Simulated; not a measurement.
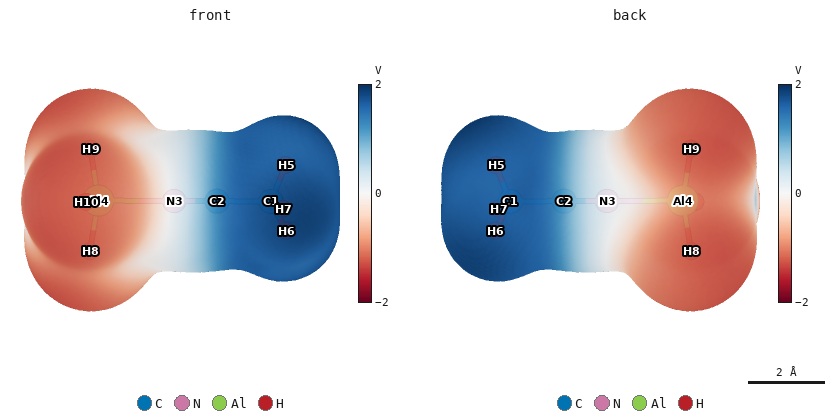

The picture shows: C2H6AlN (SMILES CC#[N+][AlH3-]). The molecular electrostatic potential painted on the density surface at 0.001 e/bohr³, seen from the front and from behind; the colour scale runs from red (negative) to blue (positive).

Geometry: PBE0-D4/def2-TZVP.

Computed with RKS PBE0-D4/def2-TZVPP.

```xyz
10

C    -0.9995    1.5443   -1.2166
C    -0.3445    0.5335   -0.4244
N     0.1753   -0.2677    0.2040
Al    1.0996   -1.6823    1.3179
H    -1.4989    2.2585   -0.5600
H    -1.7384    1.0771   -1.8697
H    -0.2611    2.0690   -1.8250
H     0.5381   -2.9911    0.5886
H     0.4910   -1.3171    2.7520
H     2.6213   -1.2753    1.0362
```

Where is the surface potential most negative and most positive?

The most negative region (about −1.3 V) lies over H8, H9 and H10, the most positive (about +1.9 V) over H5, H6 and H7.

A run of the PBE0-D4/def2-TZVPP single point behind this (10 atoms in its input) needed 2.4 s (wall time) on 2 threads of AMD EPYC 7R13. The host was shared with other jobs. The program was a development build.
